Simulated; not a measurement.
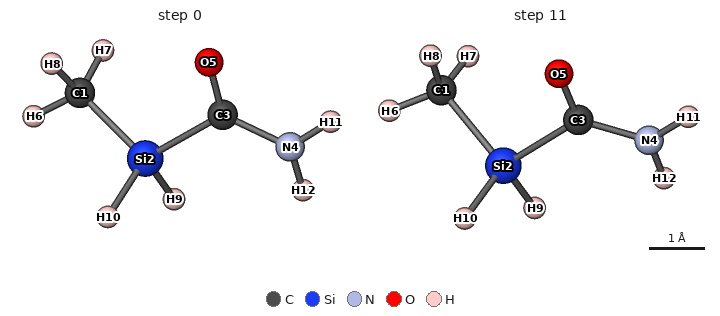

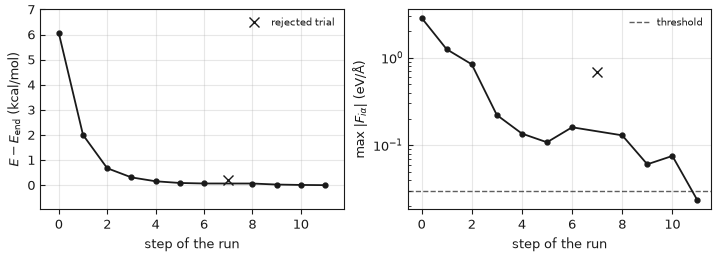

First and last geometry of a relaxation of C₂H₇NOSi (coarse preliminary run), with the history of the run. The picture is a ball-and-stick view, seen at a tilt.

The start comes from a force field.

The calculation used an electronic-structure code, RKS PBE-D4/def2-SVP. Set-up: force threshold 0.03 eV/Å; at most 200 steps.

Question: What do the curves and the structures tell?

Answer: It converged. H8 moves most after the best rigid fit: 0.38 Å. By element the largest moves are H 0.38 Å, O 0.34 Å, N 0.16 Å, C 0.15 Å, Si 0.14 Å. Near-neighbour distances that change, for instance: C1–Si2 1.786 → 1.881 Å, Si2–C3 1.899 → 1.942 Å, N4–H11 0.990 → 1.025 Å, C1–H6 1.137 → 1.108 Å. Among the angles between lasting bonds that change: Si2–C1–H8 114.2° → 107.5°, C1–Si2–C3 111.6° → 105.9°, C3–Si2–H10 112.3° → 106.6°. Over 10 accepted moves (11 points after the start) the energy falls by 6.06 kcal/mol. Largest force component: 2.9 eV/Å at the start, 0.023 eV/Å at the end. The line search rejected the trial step at point 7 of the run, counted from 0.

```tsv
step	E − E(0), kcal/mol	largest force component, eV/Å	note
0	0.00	2.8530	
1	-4.06	1.2490	
2	-5.38	0.8403	
3	-5.75	0.2213	
4	-5.90	0.1357	
5	-5.97	0.1079	
6	-5.99	0.1602	
7	-5.85	0.6953	rejected
8	-5.99	0.1296	
9	-6.03	0.0605	
10	-6.05	0.0754	
11	-6.06	0.0234
```

The run behind this (12 atoms in its input) took 16 s (wall time) on 4 threads (processor not recorded). The program was a development build.
